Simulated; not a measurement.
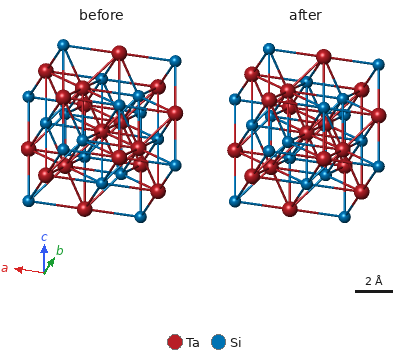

The structure of crystalline TaSi (built on the NaTl (B32)_227 type) (coarse preliminary run) before (left) and after (right) a relaxation, at one scale.

Style: ball-and-stick. Shown: the conventional cell (4 times the calculation's cell), from a free direction. Lengths and directions refer to the drawn axes.

Case: NaTl (B32) type (Fd-3m, No. 227).

The calculation used an electronic-structure code, DFT PBE, scalar-relativistic, plane waves, PAW.

Input file:
```yaml
crystal:
  lattice:
    - [0.0, 3.2375427553, 3.2375427553]
    - [3.2375427553, 0.0, 3.2375427553]
    - [3.2375427553, 3.2375427553, 0.0]
  atoms:
    - { symbol: Ta, position: [0.5, 0.5, 0.5] }
    - { symbol: Ta, position: [0.75, 0.75, 0.75] }
    - { symbol: Si, position: [0.0, 0.0, 0.0] }
    - { symbol: Si, position: [0.25, 0.25, 0.25] }
basis:
  ecutwfc: 420
kpoints:
  mp_grid: { grid: [6, 6, 6] }
hamiltonian:
  xc: pbe
scf:
  occupations: { method: gaussian, width: 0.1 }
  lower_state_search: "off"
output:
  forces: true
  stress: true
  eigenvalues: true
relax:
  adjacent_minimum: "off"
  f_tol: 0.04
  max_steps: 70
  cell: { stress_tol: 0.4 }
```

Command:
```bash
dft run input.yaml --threads 1 --pin off --max-ram 2560MiB --backend cpu --events-out ev --progress --plain --runs-dir out
```

Q: What changed between the two?

A: After 2 accepted moves (4 points after the start) the energy has fallen by 33.5 meV per atom. All forces vanish by symmetry, so only the cell relaxes. Pressure: −9.13 GPa at the start and −0.05 GPa at the end. The line search rejected the trial step at point 1 of the run, counted from 0. The SCF was repeated once at an unchanged geometry on a basis and grid sized afresh for the cell, which shifted the energy by 0.2 meV per atom at most. The atoms keep their places relative to the cell (all moves are under 0.005 Å). The volume changes by −6.5 %, with a = b = c 6.475 → 6.331 Å (−2.2 %). Among the contacts that change: Ta1–Si3 3.238 → 3.166 Å, Ta1–Si4 2.804 → 2.741 Å, Ta1–Ta2 2.804 → 2.741 Å. The space group stays Fd-3m (No. 227).

The PBE cell relaxation behind this (4 atoms in its input) took 4.7 s (wall time) on one thread of Intel Xeon 6975P-C (Granite Rapids), with a peak memory of 0.4 GiB. The host was shared, so the time is rough. The program was a development build.
